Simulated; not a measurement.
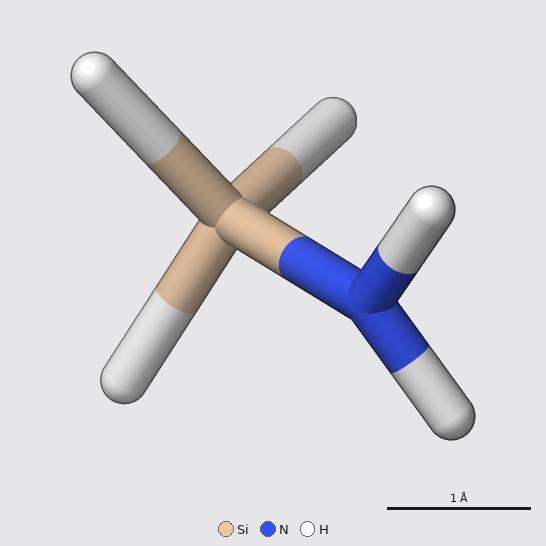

A stick model of a molecule.

Give the formula.

H5NSi, 7 atoms: 5 hydrogen, 1 nitrogen and 1 silicon.

How many bonds of each kind are drawn?

3 Si–H, 2 N–H, 1 N–Si. Sticks follow a distance rule.

How many atoms are distinct by symmetry?

5: 1 Si, 1 N, 1 H, 2 H, 2 H.

The parts below concern this one geometry. Atoms keep their numbers from picture to picture. Computed geometry: PBE0-D4/def2-TZVP optimisation.

Electronic properties

Method: RKS PBE0-D4/def2-TZVP.

What is the harmonic zero-point energy?

132.0 kJ/mol.

Give the dipole moment at this level.

1.37 D.

What is the dispersion correction?

−6.7 kJ/mol.

Charges

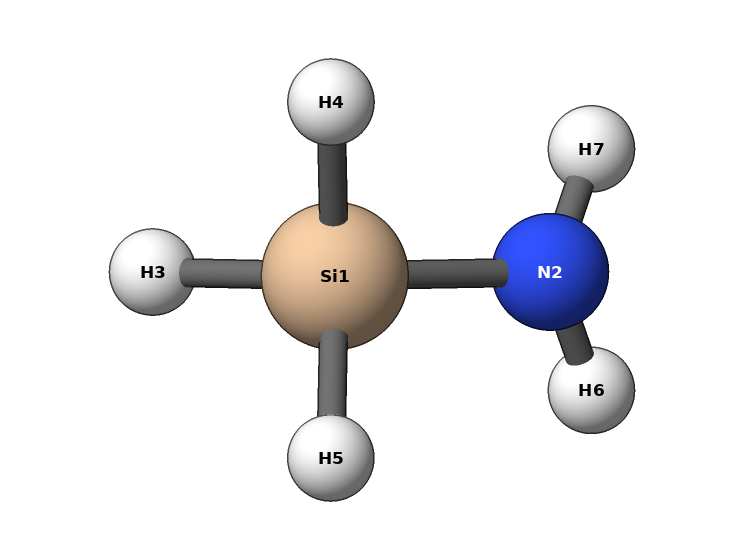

The questions are on Mulliken charges. Properties computed with RKS PBE0-D4/def2-TZVP.

Give the Mulliken charges atom by atom.

| atom | value (e) |
| --- | --- |
| Si1 | 0.28 |
| N2 | −0.63 |
| H3 | −0.05 |
| H4 | −0.03 |
| H5 | −0.03 |
| H6 | 0.24 |
| H7 | 0.24 |

Thermal motion

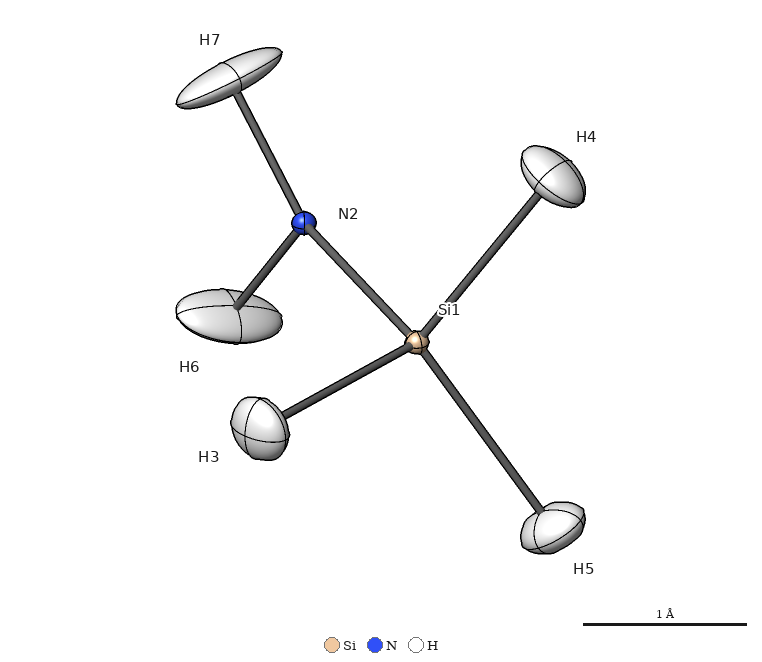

Displacement ellipsoids at the 50 % level, from the internal vibrations of the free molecule (harmonic, no overall translation or rotation; no half-axis is drawn under 0.075 Å). Vibrations computed with RKS PBE0-D4/def2-TZVP. Temperature: 100 K.

Which atom has the largest mean-square displacement?

H6, H7, with U_eq = 0.0266 Å².

Does H6 move more along its bond or across it?

Across it: the root-mean-square amplitude is 0.068 Å along the bond and up to 0.241 Å across, since bending and torsion are softer than stretching.

Give the displacement parameters, one line for each set of equivalent atoms.

| atom | U_eq (Å²) | rms amplitudes (Å) |
| --- | --- | --- |
| Si1 | 0.00017 | 0.011, 0.011, 0.016 |
| N2 | 0.00062 | 0.017, 0.023, 0.032 |
| H3 | 0.0148 | 0.087, 0.133, 0.139 |
| H4, H5 | 0.0159 | 0.085, 0.126, 0.156 |
| H6, H7 | 0.0266 | 0.068, 0.132, 0.241 |

Mulliken values depend strongly on the basis set and can even reverse the polarity of a bond.

Wall-clock times with 7 atoms in the input: PBE0-D4/def2-TZVP relaxation, 2.9 s; PBE0-D4/def2-TZVP vibrational analysis, 11 s. They ran on 8 threads of Arm Neoverse V2. Launch command: `dft run in.yaml --threads 8 --pin off --events-out ev --progress --plain --max-ram 19148MiB`. Each time covers all that its run computed. The hosts were shared, and the program was a development build.
